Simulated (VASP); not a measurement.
# Band structure of 1T-ZrS₂ monolayer

1T-ZrS₂ monolayer, a = 3.642 Å in the plane. These bands were calculated in VASP with the PBE functional (a plane-wave cutoff of 350 eV and 9 × 9 × 1 k-points). Dots are the computed points. Zero is the top of the valence band.

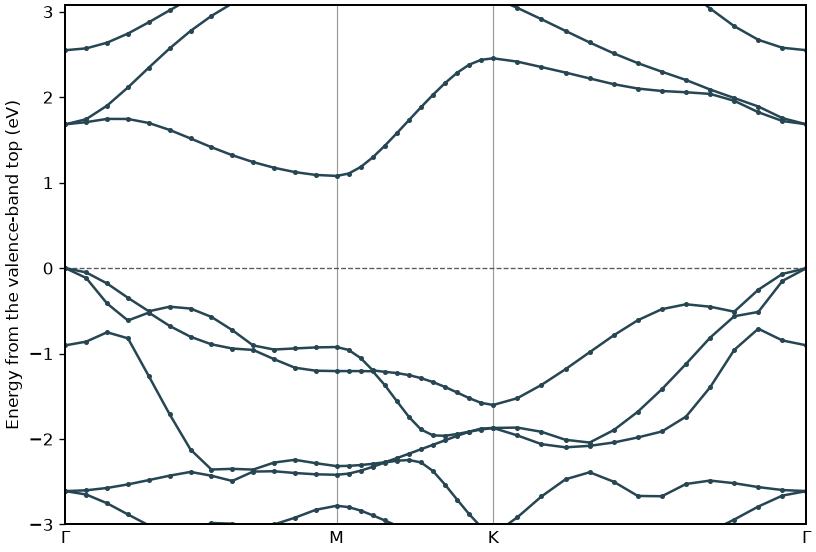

Along this path the valence-band top lies at Γ and the conduction-band bottom at M. The gap between them is 1.08 eV and indirect; the smallest vertical gap is 1.68 eV, at Γ. PBE as a rule gives too small a gap, so the measured one is probably larger.

| point | highest filled (eV) | lowest empty (eV) | difference (eV) |
| --- | --- | --- | --- |
| Γ | 0.00 | 1.68 | 1.68 |
| M | −0.92 | 1.08 | 2.00 |
| K | −1.60 | 2.45 | 4.06 |

Measured cost: 23 s on 4 MPI ranks of AMD EPYC 7R43 (Zen 3), shared host (VASP, SCF and bands, PBE+D3(BJ), ZrS2, 3 atoms, k-mesh 9×9×1, cutoff 350 eV).
